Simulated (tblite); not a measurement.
Run report: C₄H₉BF₃N, frequency calculation

The run: frequency calculation of C₄H₉BF₃N. Method and program: GFN2-xTB harmonic vibrations, gas phase (tblite 0.8.0).

It belongs to a series of runs on one base structure; here: constitutional isomer.

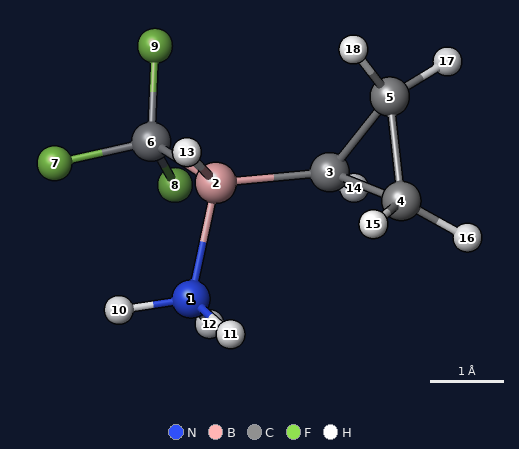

*The input geometry (ball-and-stick view, seen at a tilt; atoms are numbered from 1 in the order of the input).*

**Key numbers**

```tsv
quantity	value
outcome	converged
total energy	−857.2566 eV
zero-point energy	85.3280 kcal/mol
hardware	1 CPU thread, shared host
wall time	2.2 s
peak memory	0.18 GiB
```

**Input**
```
{"job": {"kind": "ir", "xc": "GFN2-xTB", "basis": "xTB"}, "charge": 0, "multiplicity": 1}
N     -1.418975    -1.184791     0.243264
B     -0.571374     0.208472     0.388182
C      0.806263    -0.006424    -0.393882
C      1.879669    -0.887677     0.196289
C      2.096832     0.586690     0.100802
C     -1.556052     1.266423    -0.383422
F     -2.806378     1.307162     0.178268
F     -1.808386     0.897503    -1.678457
F     -1.144993     2.540947    -0.442633
H     -2.315593    -1.099301     0.717196
H     -0.879852    -1.948411     0.641096
H     -1.576679    -1.361320    -0.747389
H     -0.485650     0.470117     1.537767
H      0.737713    -0.061681    -1.477286
H      1.712954    -1.307706     1.178049
H      2.446470    -1.533473    -0.458725
H      2.807713     0.956101    -0.622323
H      2.067560     1.163687     1.011548
```

The first line tells a small driver script what to run in tblite; the rest is the geometry in Å.

Run as:
```bash
OMP_NUM_THREADS=1 python <driver script> task.json out
```

**The program's output**
```
mode    cm-1     km/mol
  1      42.3      4.25
  2      44.6      3.59
  3     107.9      3.04
  4     158.4     12.27
  5     163.9      8.12
  6     181.1      9.80
  7     272.9      0.52
  8     299.0      8.43
  9     327.2      0.69
 10     398.6      9.55
 11     461.0      4.86
 12     481.9      3.87
 13     570.0      8.06
 14     676.3     19.33
 15     707.2     29.02
 16     753.1     32.16
 17     802.4     15.02
 18     821.3     78.10
 19     863.3     10.05
 20     875.0      7.45
 21     945.7    245.64
 22     973.3     28.03
 23    1002.7     13.64
 24    1029.5    274.95
 25    1040.6    145.39
 26    1067.1      0.65
 27    1076.7      5.28
 28    1085.7     79.07
 29    1096.8     25.08
 30    1127.2      0.35
 31    1169.2      1.07
 32    1183.3     60.38
 33    1262.5    194.81
 34    1267.7     22.33
 35    1365.6      8.70
 36    1445.9      0.91
 37    1476.7     52.54
 38    1487.3     57.63
 39    1491.3      6.03
 40    2553.7    126.70
 41    3008.3     48.01
 42    3070.2     40.30
 43    3074.7     32.28
 44    3092.2     45.11
 45    3107.9     65.57
 46    3377.6     20.18
 47    3387.7     26.66
 48    3413.4     23.26
```

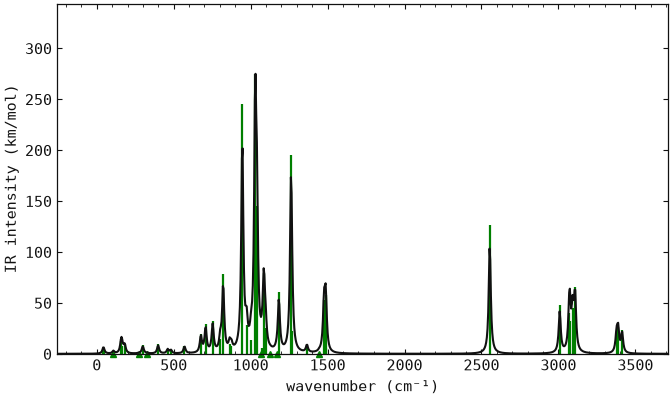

*Harmonic infrared spectrum, unscaled: sticks (degenerate modes added up, dark ones marked on the axis) with a Lorentzian envelope of 16 cm⁻¹ full width, scaled to the tallest stick.*

48 modes from 42 to 3413 cm⁻¹, none imaginary. The strongest line is at 1030 cm⁻¹ (275 km/mol).

Hardware: one thread of Intel Xeon at 2.5 GHz. The machine was shared with other jobs.
